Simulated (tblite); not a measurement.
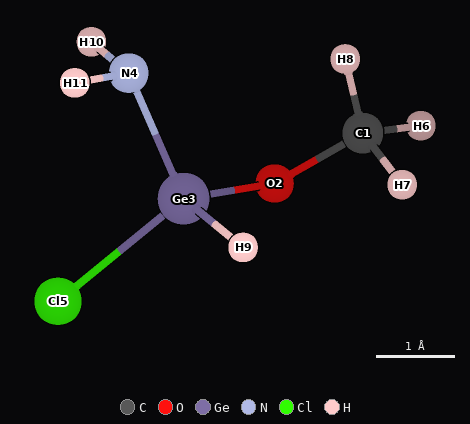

*The input geometry (ball-and-stick view, seen at a tilt; atoms are numbered from 1 in the order of the input). Sticks mark near contacts.*

Bond lengths as drawn: Cl–Ge 2.17 Å, C–H 1.05 to 1.17 Å, C–O 1.43 Å, Ge–H 1.61 Å, Ge–N 1.85 Å, Ge–O 1.78 Å and H–N 0.97 to 1.09 Å.

# Molecular dynamics of CH₆ClGeNO (charge −1) (part 1 of 2)

CH₆ClGeNO, charge −1, multiplicity 2, computed with GFN1-xTB, R-SCC (tblite 0.8.0).

Some settings of this run were made unusual or wrong on purpose. The geometry: force field.

**The input (job.py)**
```python
import json
import numpy as np
from ase.io.zmatrix import parse_zmatrix
from tblite.ase import TBLite
from ase.units import Debye
from ase import units
from ase.md.velocitydistribution import MaxwellBoltzmannDistribution, Stationary, ZeroRotation
from ase.md.langevin import Langevin

molecule = parse_zmatrix("""
C
O 1 1.42693
Ge 2 1.781514 1 105.86035
N 3 1.851042 2 112.46617 1 68.957
Cl 3 2.16837 2 110.76479 1 -168.44904
H 1 1.168823 2 103.72774 3 179.28626
H 1 1.114945 6 105.49173 2 116.77601
H 1 1.048136 7 113.93228 6 -120.01172
H 3 1.612592 2 108.57733 1 -48.40184
H 4 1.093068 3 103.82495 9 178.30178
H 4 0.971132 10 107.3352 3 -118.35206
""")
start = molecule.get_positions()

molecule.calc = TBLite(
    method="GFN1-xTB",
    charge=-1,
    multiplicity=2,
    accuracy=10000,
    max_iterations=100,
    verbosity=0,
)
MaxwellBoltzmannDistribution(molecule, temperature_K=300, rng=np.random.default_rng(571))
Stationary(molecule)
ZeroRotation(molecule)
dyn = Langevin(molecule, timestep=0.5 * units.fs, temperature_K=300, friction=0.02 / units.fs, fixcm=False, rng=np.random.default_rng(571), trajectory="md.traj", logfile="-", loginterval=10)
dyn.run(200)
print(f"E: {molecule.get_potential_energy():.6f} eV")
print(f"Dipole: {np.linalg.norm(molecule.get_dipole_moment()) / Debye:.4f} D")
print("Charges:", np.round(molecule.get_charges(), 4))
print("Final positions (angstrom):")
for a in molecule:
    print(f"{a.symbol:<2} {a.x:12.6f} {a.y:12.6f} {a.z:12.6f}")
json.dump(dict(energy=molecule.get_potential_energy(), forces=molecule.get_forces().tolist(), dipole=molecule.get_dipole_moment().tolist(), charges=molecule.get_charges().tolist(),
               symbols=molecule.get_chemical_symbols(), start=start.tolist(), final=molecule.positions.tolist()), open("results.json", "w"))
```

Machine: 1 thread of Intel Xeon (Granite Rapids), 64 GiB of memory available, shared host.

Launch command:
```bash
python job.py
```

**Log**
```
Time[ps]      Etot[eV]     Epot[eV]     Ekin[eV]    T[K]
0.0000        -525.0707    -525.4879       0.4173   293.5
0.0050        -525.0781    -525.7697       0.6916   486.4
0.0100        -524.9344    -526.4292       1.4949  1051.4
0.0150        -525.4960    -527.4687       1.9727  1387.4
0.0200        -525.7372    -527.8038       2.0666  1453.4
0.0250        -525.6480    -527.7529       2.1049  1480.4
0.0300        -526.0510    -528.0957       2.0447  1438.1
0.0350        -526.3823    -528.1156       1.7333  1219.1
0.0400        -526.4510    -528.1887       1.7377  1222.1
0.0450        -526.7428    -528.2760       1.5332  1078.3
0.0500        -527.2396    -528.3425       1.1029   775.7
0.0550        -527.3432    -528.3827       1.0395   731.1
0.0600        -527.1637    -528.2326       1.0690   751.8
0.0650        -527.0267    -527.9781       0.9514   669.1
0.0700        -527.3083    -528.1340       0.8257   580.7
0.0750        -527.3169    -528.2278       0.9109   640.6
0.0800        -527.1531    -528.0348       0.8817   620.1
0.0850        -527.4801    -528.2958       0.8157   573.7
0.0900        -527.4680    -528.1489       0.6809   478.9
0.0950        -527.5180    -527.9786       0.4606   323.9
0.1000        -527.3648    -527.8884       0.5236   368.3
E: -527.888442 eV
Dipole: 25.1075 D
Charges: [ 1.752e-01 -5.764e-01  5.880e-01 -5.980e-01 -9.086e-01 -8.400e-03
 -4.000e-04 -1.070e-02 -6.120e-02  2.096e-01  1.909e-01]
Final positions (angstrom):
C     -0.377352    -0.577686    -0.030924
O      0.855440     0.017619     0.417861
Ge     1.378927     1.838912    -0.140888
N      1.164277     2.326983     1.793352
Cl     5.311204     2.260587    -0.780238
H     -0.231991    -1.647301    -0.364151
H     -0.732947    -0.081031    -0.917854
H     -1.138003    -0.437095     0.838168
H      0.073417     2.320499    -0.756509
H      1.227474     1.404924     2.183168
H      1.846330     2.967813     2.186270
```

**Trajectory as extended XYZ (Å, eV, eV/Å), 21 frames, from step=0 to step=200**
```
11
Properties=species:S:1:pos:R:3:forces:R:3 step=0 time_fs=0.0 energy=-525.48793 temperature=293.5
C     0.0000    0.0000    0.0000    0.7186  -3.5110  -1.9314
O     1.4269    0.0000    0.0000   -2.0206  -0.8536   0.2358
Ge    1.9138    1.7137    0.0000   -2.4674   1.4352  -0.9993
N     1.5163    2.5620    1.5965   -0.7718  -2.5454   3.4736
Cl    4.0347    1.9103   -0.4060    6.6644   0.5604  -1.2854
H    -0.2774   -1.1354   -0.0141   -0.1548   1.5137   0.1620
H    -0.3995    0.4161   -0.9541    0.0005   0.0084   0.7747
H    -0.4015    0.4459    0.8594   -0.7276   0.7400   1.0008
H     1.0780    2.4852   -1.1431   -0.6979  -0.3220   0.3964
H     2.0756    1.9909    2.3420   -1.3267   1.5322  -1.7834
H     1.8566    3.4714    1.6135    0.7833   1.4420  -0.0438
11
Properties=species:S:1:pos:R:3:forces:R:3 step=10 time_fs=5.0 energy=-525.76973 temperature=486.4
C    -0.0152   -0.0825   -0.0155    0.6783   2.3889   1.1173
O     1.4138   -0.0001   -0.0054   -1.4984  -1.9153   0.4983
Ge    1.9138    1.7258    0.0076   -2.6131   0.9129  -1.1104
N     1.5009    2.5472    1.5861   -2.3032   3.1267   0.1824
Cl    4.0590    1.9067   -0.4173    6.4875   0.5599  -1.2883
H    -0.4424   -1.0580    0.0062   -0.0348  -1.0180  -0.1527
H    -0.2796    0.5128   -0.8794   -1.1290  -0.3103  -0.3847
H    -0.3945    0.5096    0.8820   -0.0003  -0.8471  -0.8307
H     1.0454    2.4548   -1.0919   -0.6040  -0.2366   0.3429
H     2.0269    2.1103    2.2466    1.4937  -1.6063   2.0941
H     1.8517    3.5264    1.6346   -0.4768  -1.0549  -0.4682
11
Properties=species:S:1:pos:R:3:forces:R:3 step=20 time_fs=10.0 energy=-526.42923 temperature=1051.4
C    -0.0191   -0.1257   -0.0168   -1.3341   1.5344   0.3156
O     1.3774   -0.0207   -0.0079   -0.9415  -1.4165   0.0066
Ge    1.9028    1.7403    0.0107   -2.8659   0.0988  -0.9010
N     1.4590    2.5484    1.5980    0.0882  -1.1986   2.7990
Cl    4.1262    1.9090   -0.4405    5.4973   0.4542  -1.1037
H    -0.5708   -1.0953    0.0387    1.1187  -0.0678  -0.2544
H    -0.4626    0.4775   -0.8415    0.1313  -0.7101  -0.2270
H    -0.4042    0.4582    0.8293   -0.2641  -0.2544   0.4781
H     0.8972    2.3546   -0.9833   -0.4418  -0.0303   0.1441
H     2.0827    2.0625    2.3131   -1.2311   0.9584  -1.2126
H     1.7890    3.4836    1.5647    0.2431   0.6319  -0.0446
11
Properties=species:S:1:pos:R:3:forces:R:3 step=30 time_fs=15.0 energy=-527.46873 temperature=1387.4
C    -0.0431   -0.1455   -0.0231   -2.3012  -0.4565   0.5635
O     1.3256   -0.0639   -0.0111   -0.2063  -0.1839  -0.3620
Ge    1.8817    1.7516    0.0030   -2.8718  -0.0158  -0.8623
N     1.4112    2.5472    1.6401   -1.4519   0.7063  -0.6473
Cl    4.2258    1.9116   -0.4684    3.8705   0.2575  -0.7011
H    -0.4654   -1.1939    0.0088    0.8030   0.3416  -0.1027
H    -0.6689    0.3416   -0.8358    1.2072  -0.2104   0.0710
H    -0.4671    0.3280    0.8762   -0.1337   0.0040   0.2513
H     0.6898    2.2417   -0.8856   -0.0300   0.1238   0.1109
H     2.0074    2.0998    2.2622    1.0743  -0.5770   1.3997
H     1.7344    3.4926    1.5035    0.0399   0.0104   0.2791
11
Properties=species:S:1:pos:R:3:forces:R:3 step=40 time_fs=20.0 energy=-527.80381 temperature=1453.4
C    -0.0995   -0.1789   -0.0147    0.1583  -1.5895   2.8261
O     1.2855   -0.1014   -0.0320    0.1845   1.4248   0.1090
Ge    1.8508    1.7595   -0.0094   -2.3988  -0.1975  -0.4003
N     1.3569    2.5558    1.6749    1.4301  -0.9876   1.2401
Cl    4.3347    1.9214   -0.5027    2.2325   0.1625  -0.3877
H    -0.2368   -1.2649   -0.0594   -0.8946  -0.3731   0.3003
H    -0.6465    0.1893   -0.8453   -0.3222   1.0423  -0.8361
H    -0.5674    0.2048    1.0148    0.6560  -0.5468  -1.9698
H     0.5489    2.1831   -0.7713    0.3326   0.2147   0.0028
H     2.0353    2.1047    2.3706   -1.3194   1.0329  -1.1903
H     1.6922    3.5031    1.5253   -0.0590  -0.1827   0.3059
11
Properties=species:S:1:pos:R:3:forces:R:3 step=50 time_fs=25.0 energy=-527.75294 temperature=1480.4
C    -0.1557   -0.2334    0.0276    2.0810  -2.8579  -4.6541
O     1.2490   -0.1190   -0.0563    0.0632   1.7457   0.7610
Ge    1.8117    1.7635   -0.0242   -1.5600  -0.5390   0.5081
N     1.3111    2.5465    1.7117   -0.1786   0.4216  -1.3234
Cl    4.4526    1.9356   -0.5309    0.9940   0.1251  -0.1847
H    -0.2212   -1.3580   -0.0878   -1.0251   0.6765   0.0915
H    -0.6428    0.2239   -0.9113    0.2311  -0.4045   1.4194
H    -0.5982    0.0222    0.8997   -1.2779   1.2869   2.7162
H     0.5014    2.1756   -0.6672    0.2023   0.3373  -0.3034
H     1.9503    2.2663    2.3905    0.9350  -1.2854   1.3790
H     1.6552    3.4877    1.6086   -0.4649   0.4935  -0.4097
11
Properties=species:S:1:pos:R:3:forces:R:3 step=60 time_fs=30.0 energy=-528.09567 temperature=1438.1
C    -0.1735   -0.3316    0.0146   -0.1085   1.2379   1.8541
O     1.2116   -0.1071   -0.0673   -0.2994   0.2685   0.8801
Ge    1.7718    1.7658   -0.0375   -0.8763  -0.4537   0.7487
N     1.2772    2.5524    1.7312    1.8367  -0.2386   0.9549
Cl    4.5728    1.9511   -0.5597    0.2475   0.0867  -0.0529
H    -0.4154   -1.3720   -0.1066    0.0798  -0.7532   0.0287
H    -0.6421    0.2106   -0.7802   -0.8551   0.4157  -0.5895
H    -0.7288    0.0284    1.0345    1.4074  -0.6611  -1.8624
H     0.4699    2.2030   -0.6480    0.0969   0.3370  -0.3729
H     1.9173    2.2167    2.5242   -1.2505   0.4733  -1.6326
H     1.5382    3.5433    1.6265   -0.2785  -0.7126   0.0437
11
Properties=species:S:1:pos:R:3:forces:R:3 step=70 time_fs=35.0 energy=-528.11563 temperature=1219.1
C    -0.1881   -0.4083    0.0194   -1.0568   0.2935  -2.4465
O     1.1740   -0.0876   -0.0613   -0.2222  -0.5143   0.1981
Ge    1.7334    1.7697   -0.0477   -0.8692  -0.0962   0.7954
N     1.2663    2.5566    1.7447   -1.1950  -1.4523  -2.4472
Cl    4.6861    1.9708   -0.5864   -0.0719   0.0665   0.0178
H    -0.5969   -1.4754   -0.0988    1.6064   0.8579  -0.0664
H    -0.8012    0.1828   -0.7402    0.5961  -0.5889   0.0499
H    -0.6427   -0.0587    0.8811   -0.6838   0.5910   2.5209
H     0.4532    2.3293   -0.6728    0.3310   0.0004  -0.2041
H     1.7420    2.1316    2.4748    1.0634  -0.4049   1.3281
H     1.4233    3.5148    1.6329    0.5020   1.2474   0.2541
11
Properties=species:S:1:pos:R:3:forces:R:3 step=80 time_fs=40.0 energy=-528.18868 temperature=1222.1
C    -0.2208   -0.4541    0.0053   -0.5005   2.8451   2.4448
O     1.1413   -0.0662   -0.0504   -0.6388  -0.1773  -0.3061
Ge    1.6920    1.7738   -0.0545   -0.5520   0.1005   0.8083
N     1.2432    2.5432    1.7429    0.4686  -0.2615  -0.1476
Cl    4.7862    1.9938   -0.6106   -0.2202   0.0559   0.0359
H    -0.4743   -1.4834   -0.0917    0.6572  -1.1204  -0.1685
H    -0.8748    0.0819   -0.7075    0.2941   0.0334  -0.0263
H    -0.6248   -0.1207    1.0765    0.3351  -0.7307  -1.7628
H     0.5063    2.4815   -0.7305    0.3779  -0.3092  -0.0292
H     1.6953    2.0615    2.5500   -0.3763   0.9841  -1.1263
H     1.3982    3.5710    1.7310    0.1549  -1.4199   0.2779
11
Properties=species:S:1:pos:R:3:forces:R:3 step=90 time_fs=45.0 energy=-528.27596 temperature=1078.3
C    -0.2616   -0.4552    0.0200    1.4623  -1.5999   1.1109
O     1.1007   -0.0503   -0.0371   -0.5329   0.8026  -0.1253
Ge    1.6479    1.7765   -0.0602    0.3427  -0.0327   0.9714
N     1.2262    2.5241    1.7304   -0.7819  -1.0596  -1.4244
Cl    4.8767    2.0209   -0.6296   -0.2904   0.0486   0.0418
H    -0.2246   -1.6065   -0.1240   -0.4512   1.5921   0.0876
H    -0.8840    0.0082   -0.7306   -0.2911   0.1268  -0.2490
H    -0.6487   -0.2590    1.0513   -0.1718  -0.1162  -0.7071
H     0.5977    2.5253   -0.8230   -0.1129  -0.1297  -0.0932
H     1.6342    2.0805    2.5045    0.5597  -0.9922   0.7218
H     1.3913    3.4754    1.8921    0.2675   1.3602  -0.3346
11
Properties=species:S:1:pos:R:3:forces:R:3 step=100 time_fs=50.0 energy=-528.34246 temperature=775.7
C    -0.2790   -0.4693    0.0289    0.7474   0.6290  -0.4494
O     1.0658   -0.0135   -0.0171   -0.4593   1.2049   0.5344
Ge    1.6086    1.7785   -0.0624    0.6607   0.2074   0.6313
N     1.2078    2.4921    1.7101    0.4557  -0.0977   1.1071
Cl    4.9538    2.0477   -0.6427   -0.2773   0.0442   0.0585
H    -0.0984   -1.4928   -0.1739   -0.8327  -1.5461  -0.2999
H    -0.9042   -0.0124   -0.7597    0.0908  -0.1315   0.1870
H    -0.8142   -0.3811    0.9840    0.3382   0.3049   0.0999
H     0.6423    2.5302   -0.9526   -0.1297  -0.1712   0.1683
H     1.6447    1.9791    2.5104   -0.5123   0.2817  -1.3122
H     1.4239    3.4737    1.9368   -0.0816  -0.7256  -0.7250
```

The tblite run behind this (11 atoms in its input) took 1.1 s of wall time on one thread of Intel Xeon 6975P-C (Granite Rapids). The machine was shared with other jobs.
